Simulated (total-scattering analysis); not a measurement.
# Pair distribution function of amorphous Ni₃₁Al₆₉

500 atoms of amorphous Ni₃₁Al₆₉ at 300 K were simulated by classical molecular dynamics, EAM Ni-Al-H potential (Angelo, Moody and Baskes, Modell. Simul. Mater. Sci. Eng. 3, 289 (1995)). The density is 4.18 g/cm³. All curves are averages over 8.0 ps. How it was made: 500 atoms placed at random at 3.62 g/cm³, melted at 2330 K for 8 ps, cooled at 100 K/ps. So fast a quench leaves no time for crystals.

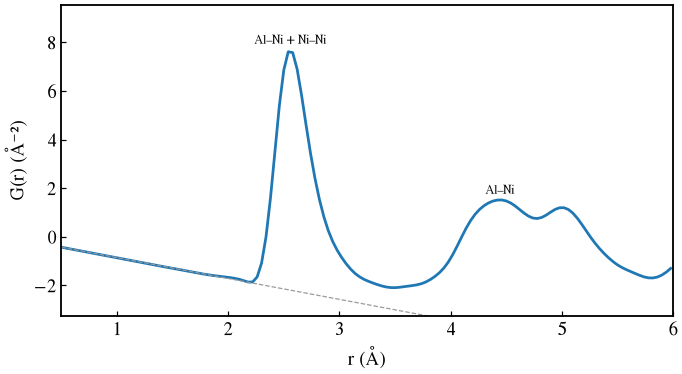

Here the peak at 2.56 Å comes mainly from Al–Ni and Ni–Ni pairs together and that at 4.44 Å from Al–Ni pairs. At small r no two atoms meet, and G(r) follows −4πρ₀r (dashed) with ρ₀ = 0.0683 atoms per Å³. Measured curves are checked by that slope. The curve includes the broadening of a measurement up to Q = 30 Å⁻¹ with a Lorch window. It is the one for X-rays.

Measured cost: 12 s on 1 thread of Arm Neoverse V2, shared host (LAMMPS, dynamics of 21732 steps in all, Al69Ni31, 500 atoms).
